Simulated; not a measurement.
# Hf(0001) / 4.5 Å vacuum / Mg(0001): current against voltage, part 2 of 2

How does Hf(0001) / 4.5 Å vacuum / Mg(0001) conduct as the bias rises, and where does the voltage fall?

unnamed code; plane-wave DFT, LDA, PAW files; density and current solved under bias between two reservoirs (Landauer), atoms on ideal sites; PAW set soft_1 (the session's first sound run).

So far. Step 2 (Current against voltage): The biased cycles converged, and the potential of a lead differs from one period to the next by at most 157 meV, more than the few hundredths of an eV wanted.

## Step 3: Slope of the curve

This step: plane-wave DFT, LDA, PAW files; density and current solved under bias between two reservoirs (Landauer), differences of the sweep; PAW set soft_1.

Table of dI/dV by differences by bias:

| bias (V) | dI/dV by differences (G0 a cell) |
| --- | --- |
| -0.450 | 0.138 |
| -0.150 | 0.107 |
| 0.150 | 0.134 |
| 0.450 | 0.168 |

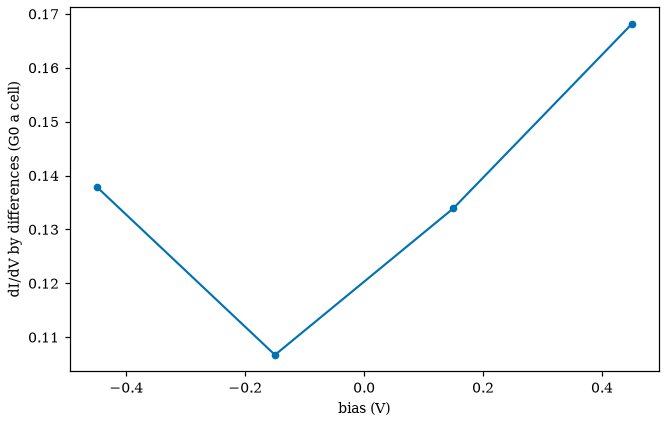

dI/dV by differences against bias.

Rectification, by row:

```csv
|V| (V),I(+V) / |I(-V)|
0.3,1.255
0.6,1.235
```

## Step 4: The same junction, with changed settings: output.current_voltage.fermi_cutoff = 24

The run is repeated with changed settings as a check of sensitivity.

This step: plane-wave DFT, LDA, PAW files; density and current solved under bias between two reservoirs (Landauer), atoms on ideal sites; changed: output.current_voltage.fermi_cutoff = 24; PAW set soft_1.

Input file input.yaml:

```yaml
crystal:
  lattice:
    - [3.1967, 0.0, 0.0]
    - [-1.59835, 2.7684234083, 0.0]
    - [0.0, 0.0, 64.8913391321]
  atoms:
    - { symbol: Hf, position: [0.3333333333, 0.6666666667, 0.107872639] }
    - { symbol: Hf, position: [0.6666666667, 0.3333333333, 0.1468439414] }
    - { symbol: Hf, position: [0.3333333333, 0.6666666667, 0.1858152438] }
    - { symbol: Hf, position: [0.6666666667, 0.3333333333, 0.2247865462] }
    - { symbol: Hf, position: [0.3333333333, 0.6666666667, 0.2637578486] }
    - { symbol: Hf, position: [0.6666666667, 0.3333333333, 0.302729151] }
    - { symbol: Hf, position: [0.3333333333, 0.6666666667, 0.3417004534] }
    - { symbol: Hf, position: [0.6666666667, 0.3333333333, 0.3806717557] }
    - { symbol: Hf, position: [0.3333333333, 0.6666666667, 0.4196430581] }
    - { symbol: Hf, position: [0.6666666667, 0.3333333333, 0.4586143605] }
    - { symbol: Mg, position: [0.6666666667, 0.3333333333, 0.527961057] }
    - { symbol: Mg, position: [0.3333333333, 0.6666666667, 0.5684239797] }
    - { symbol: Mg, position: [0.6666666667, 0.3333333333, 0.6088869024] }
    - { symbol: Mg, position: [0.3333333333, 0.6666666667, 0.649349825] }
    - { symbol: Mg, position: [0.6666666667, 0.3333333333, 0.6898127477] }
    - { symbol: Mg, position: [0.3333333333, 0.6666666667, 0.7302756703] }
    - { symbol: Mg, position: [0.6666666667, 0.3333333333, 0.770738593] }
    - { symbol: Mg, position: [0.3333333333, 0.6666666667, 0.8112015157] }
    - { symbol: Mg, position: [0.6666666667, 0.3333333333, 0.8516644383] }
    - { symbol: Mg, position: [0.3333333333, 0.6666666667, 0.892127361] }
kpoints:
  mp_grid: { grid: [7, 7, 1] }
hamiltonian:
  xc: lda
  pseudopotentials: { kind: paw, paw: { folder: soft_1 }, xc_functional: pbe }
scf:
  occupations: { method: fermi_dirac, width: 0.1 }
  max_iter: 80
output:
  current_voltage:
    leads: [[4, 6], [14, 16]]
    bias: [0.3, -0.3, 0.6, -0.6]
    kmesh: [20, 20]
    de: 0.036
    electrode_ends: [9, 10]
    fermi_cutoff: 24
  write_potential: true
  write_density: true
  volumetric_format: npy
```

Started as:

```
$ dft run input.yaml --threads 4 --pin off --max-ram 15360MiB --backend cpu --events-out ev --progress --plain --runs-dir out
```

Numbers of over 12 decimals in the logs are rounded to 6 here.

What it wrote:

```text
[...]
Crystal: 20 atoms, lattice volume = 574.277 Å³
Basis set: ecut = 420 eV, 11329 PW (Γ)
Bands: 216, of which v1, the nominal top of the filled ones, is band 180 counted from 1 (179 counted from 0)
Symmetry: 6 space group operations
[...]
k-points: 8 of 49 (time reversal used)
[...]
SCF iter   1: F=—  HF=-173799.592590 eV  |F-HF|=—  |Δ(HF+E_count)|=         —  Δρ=3.82e-2  dr2=4.74e3  ethr=3.10e-3  ⟨swp⟩=6.4  Hψ=6776  notcnv=0  defer=17
[...]
SCF iter  12: F=-173787.953388 eV  HF=-173787.953389 eV  |F-HF|=2.14e-8  |Δ(HF+E_count)|=   1.87e-8  Δρ=6.69e-7  dr2=2.77e-8  ethr=1.00e-12  ⟨swp⟩=33.0  Hψ=26710  notcnv=10
SCF 1 converged in 12 iterations: F = -173787.953388 eV  dr2 = 2.77e-8
[...]
bias +0 V, iteration  1: dr2 1.55e-1 eV, mean Fermi level 8.3033 eV
bias +0 V, iteration  2: dr2 2.25e-3 eV, mean Fermi level 8.3082 eV
bias +0 V, iteration  3: dr2 3.01e-4 eV, mean Fermi level 8.3087 eV
bias +0 V, iteration  4: dr2 9.14e-6 eV, mean Fermi level 8.3091 eV
bias +0 V, iteration  5: dr2 2.10e-6 eV, mean Fermi level 8.3092 eV
bias +0 V, iteration  6: dr2 2.96e-7 eV, mean Fermi level 8.3093 eV
bias +0 V, iteration  7: dr2 3.96e-8 eV, mean Fermi level 8.3094 eV
bias +0.3 V, iteration  1: dr2 4.76e1 eV, mean Fermi level 8.2629 eV
bias +0.3 V, iteration  2: dr2 7.15e0 eV, mean Fermi level 8.3013 eV
bias +0.3 V, iteration  3: dr2 5.53e-1 eV, mean Fermi level 8.3171 eV
bias +0.3 V, iteration  4: dr2 6.35e-3 eV, mean Fermi level 8.3216 eV
bias +0.3 V, iteration  5: dr2 9.88e-5 eV, mean Fermi level 8.3219 eV
bias +0.3 V, iteration  6: dr2 7.71e-5 eV, mean Fermi level 8.3218 eV
bias +0.3 V, iteration  7: dr2 5.17e-6 eV, mean Fermi level 8.3219 eV
bias +0.3 V, iteration  8: dr2 2.99e-7 eV, mean Fermi level 8.3219 eV
bias +0.3 V, iteration  9: dr2 5.30e-8 eV, mean Fermi level 8.3219 eV
bias -0.3 V, iteration  1: dr2 4.21e-2 eV, mean Fermi level 8.2979 eV
bias -0.3 V, iteration  2: dr2 1.19e-2 eV, mean Fermi level 8.2972 eV
bias -0.3 V, iteration  3: dr2 1.10e-3 eV, mean Fermi level 8.2975 eV
bias -0.3 V, iteration  4: dr2 6.54e-5 eV, mean Fermi level 8.2977 eV
bias -0.3 V, iteration  5: dr2 5.42e-6 eV, mean Fermi level 8.2976 eV
bias -0.3 V, iteration  6: dr2 3.54e-6 eV, mean Fermi level 8.2977 eV
bias -0.3 V, iteration  7: dr2 3.21e-8 eV, mean Fermi level 8.2977 eV
bias +0.6 V, iteration  1: dr2 1.80e-1 eV, mean Fermi level 8.3312 eV
bias +0.6 V, iteration  2: dr2 2.40e-2 eV, mean Fermi level 8.3318 eV
bias +0.6 V, iteration  3: dr2 3.63e-3 eV, mean Fermi level 8.3320 eV
bias +0.6 V, iteration  4: dr2 1.80e-4 eV, mean Fermi level 8.3322 eV
bias +0.6 V, iteration  5: dr2 1.20e-5 eV, mean Fermi level 8.3323 eV
bias +0.6 V, iteration  6: dr2 4.84e-6 eV, mean Fermi level 8.3323 eV
bias +0.6 V, iteration  7: dr2 7.42e-7 eV, mean Fermi level 8.3323 eV
bias +0.6 V, iteration  8: dr2 9.90e-8 eV, mean Fermi level 8.3323 eV
bias -0.6 V, iteration  1: dr2 4.00e-1 eV, mean Fermi level 8.2894 eV
bias -0.6 V, iteration  2: dr2 1.63e-1 eV, mean Fermi level 8.2880 eV
bias -0.6 V, iteration  3: dr2 2.65e-2 eV, mean Fermi level 8.2900 eV
bias -0.6 V, iteration  4: dr2 1.26e-3 eV, mean Fermi level 8.2905 eV
bias -0.6 V, iteration  5: dr2 4.23e-4 eV, mean Fermi level 8.2903 eV
bias -0.6 V, iteration  6: dr2 8.01e-5 eV, mean Fermi level 8.2905 eV
bias -0.6 V, iteration  7: dr2 4.93e-6 eV, mean Fermi level 8.2905 eV
bias -0.6 V, iteration  8: dr2 3.75e-6 eV, mean Fermi level 8.2905 eV
bias -0.6 V, iteration  9: dr2 1.41e-7 eV, mean Fermi level 8.2905 eV
bias -0.6 V, iteration 10: dr2 7.45e-9 eV, mean Fermi level 8.2905 eV
transmission: 163 of 1628 steps passed
transmission: 326 of 1628 steps passed
[...]
transmission: 1628 of 1628 steps passed
[...]
SCF converged after 12 iterations
Free energy (F): -173787.953388 eV
[...]
Internal energy: -173787.443336 eV  (E = F + TS)
E sigma→0 (E₀):  -173787.698362 eV
Entropy (-TS):   -0.510053 eV (-25.503 meV/atom)
Fermi energy:    8.308500 eV
[...]
--- Band table (eV; the first three rows and the last of 8) ---
  k-point 0: bands = [... 176 lower, 8.6401, 8.7730, 8.9169, 9.0047, 9.2065, 9.2217, 9.2217, 9.2301, ... 32 higher]
  k-point 1: bands = [... 176 lower, 8.2801, 8.3387, 8.4689, 8.5270, 8.5710, 8.6981, 8.7635, 8.8480, ... 32 higher]
  k-point 2: bands = [... 176 lower, 7.7195, 7.7933, 7.8081, 8.1250, 8.2086, 8.4615, 8.6559, 8.7185, ... 32 higher]
  k-point 7: bands = [... 176 lower, 8.0508, 8.1619, 8.2060, 8.2805, 8.3952, 8.4094, 8.5274, 8.5451, ... 32 higher]
--- Current–voltage curve ---
[...]
electrodes : end at 29.76 and 34.26 Å
  density    : 260 bands, filled at a thermal energy of 1.000e-1 eV; current at 300 K
[...]
-0.3    -2.4809e-6          -3.1615e-6           -2.4832e-6       2.3171e-9     -0.226          -1.30e-3          117.7   7
[...]
-0.6    -5.6870e-6          -6.5567e-6           -5.6939e-6       6.6620e-8     -0.452          -4.79e-3          157.4   10
  At 0 V the conductance is 1.0208e-5 S, 1.1535e14 S/m².
```

The job ended after 25 min (4 threads of Arm Neoverse V1, shared host; peak memory 3.3 GiB; 82 min of CPU time).

This step gave:

- current at 0.6 V: 7.03e-6 A

Cell area 8.850 Å². Table of current through one cell, I by bias:

```
bias (V)  current through one cell, I (μA)
  -0.600                             -5.69
  -0.300                             -2.48
   0.000                                 0
   0.300                              3.11
   0.600                              7.03
```

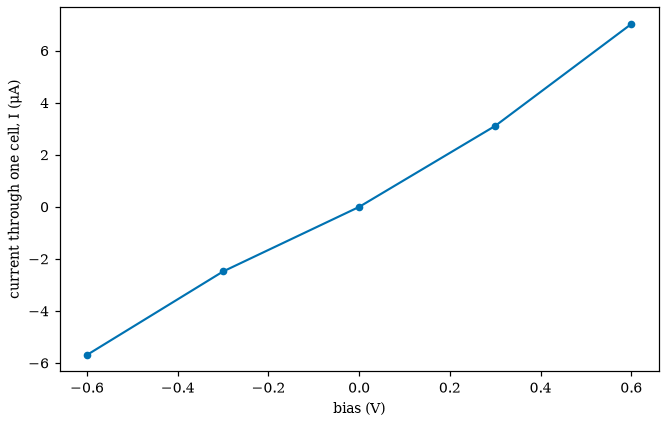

Current through one cell, I, plotted against bias.

Curves for up to five of the biases; the window between the two Fermi levels is ±V/2. The transmission per spin, zone mean by energy, zero at the mean Fermi level; read off at these points:

```
energy (eV)     0 V  0.3 V  -0.3 V  0.6 V  -0.6 V
      -0.80       -      -       -  0.240   0.170
      -0.60   0.140  0.194  0.0988  0.233  0.0608
      -0.47   0.129  0.163  0.0679  0.265  0.0535
      -0.40   0.130  0.147   0.100  0.213  0.0871
      -0.36   0.134  0.138   0.106  0.210  0.0917
      -0.20   0.117  0.148   0.124  0.157   0.123
       0.00   0.137  0.139   0.104  0.140  0.0938
       0.20  0.0974  0.112   0.125  0.153   0.153
       0.40   0.238  0.211   0.252  0.145   0.219
       0.60   0.279  0.277   0.256  0.229   0.229
       0.76       -  0.295   0.295  0.278   0.242
       0.80       -      -       -  0.284   0.237
       0.90       -      -       -  0.334   0.178
```

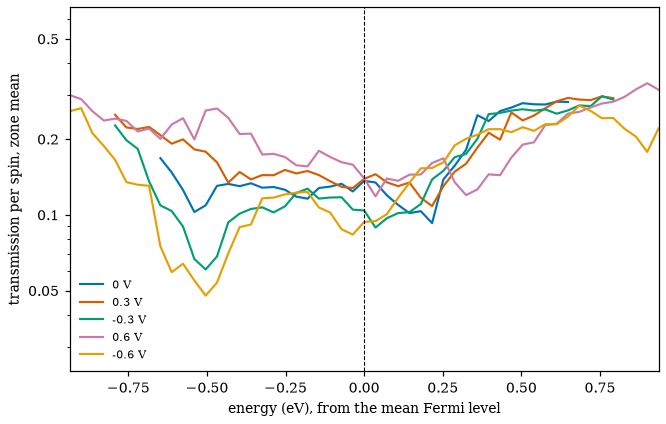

Transmission per spin, zone mean against energy.

Table of open channels of the leads at 0 V, zone mean by energy, zero at the Fermi level:

```csv
energy (eV),channels left,channels right
-0.648,1.2,0.902
-0.576,0.945,0.828
-0.504,0.615,0.858
-0.432,0.465,0.917
-0.360,0.465,0.887
-0.252,0.51,0.873
-0.180,0.465,0.873
-0.108,0.615,0.948
-0.036,0.615,0.978
0.000,0.675,0.963
0.036,0.74,0.978
0.108,0.725,0.993
0.180,0.905,1.01
0.252,1.02,1.10
0.360,1.19,1.07
0.432,1.25,1.20
0.504,1.28,1.17
0.576,1.29,1.14
0.648,1.28,1.20
```

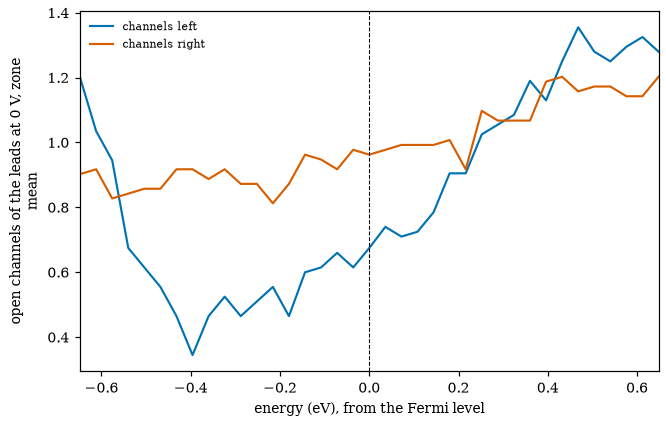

Open channels of the leads at 0 V, zone mean against energy.

The Hartree potential energy less that at 0 V, planar mean by z:

| z (Å) | 0.3 V (eV) | -0.3 V (eV) | 0.6 V (eV) | -0.6 V (eV) |
| --- | --- | --- | --- | --- |
| 0 | 0.0228 | -0.0256 | 0.0418 | -0.046 |
| 10 | 0.162 | -0.162 | 0.322 | -0.319 |
| 20 | 0.133 | -0.128 | 0.264 | -0.248 |
| 30 | 0.00527 | -0.0303 | 0.00810 | -0.0889 |
| 40 | -0.103 | 0.112 | -0.193 | 0.225 |
| 50 | -0.126 | 0.125 | -0.257 | 0.254 |
| 60 | -0.121 | 0.117 | -0.246 | 0.240 |

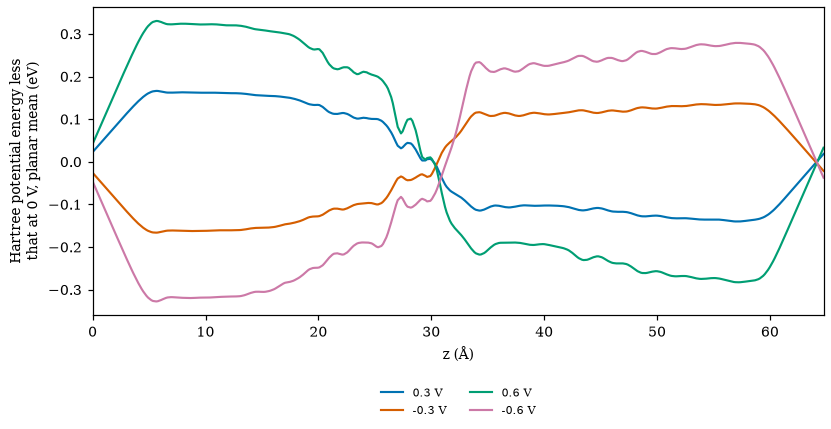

Hartree potential energy less that at 0 V, planar mean against z.

The conductance at 0 V is unchanged within 0.05 %.

## Step 5: Results

| Quantity | Value |
| --- | --- |
| conductance at 0 V | 1.2e14 S/m² |
| current density at -0.6 V | -6.43e13 A/m² |
| current density at -0.3 V | -2.80e13 A/m² |
| current density at 0.3 V | 3.52e13 A/m² |
| current density at 0.6 V | 7.93e13 A/m² |
| voltage drop at 0.6 V | 0.437 V |

The junction passes 7.9e13 A/m² at 0.6 V and has a conductance of 1.2e14 S/m² at 0 V. With 0.13 G0 per surface cell the junction lies between tunnelling and contact. 72.9 % of the bias falls between the cuts in the two leads at 0.6 V, the rest at the reservoirs. From 0.3 to 0.6 V in size, I/V changes by a factor of 1.1 on the positive branch (near linear) and 1.1 on the negative one (near linear). At ±0.6 V the two directions differ by 23 % (3.7 % on the half mesh), too little to show a rectification. The leads' potential fails to repeat by up to 157 meV, more than the few hundredths of an eV wanted. On every other k-point the current differs by up to 27 % (at -0.3 V), so the mesh isn't converged. Spin-orbit coupling is left out, which matters for Hf. Mg(0001) is compressed by 0.39 % in plane to fit Hf(0001), at its own atomic volume.

[Logs are printed without paths, hosts, clocks, repeated set-up lines and the standing remarks that a program may print on its own settings, such as how far it seeks lower states.]

[Hosts, paths, dates, database ids (printed as entryN), source tags and the programs' standing remarks are cut or masked in the printed files.]
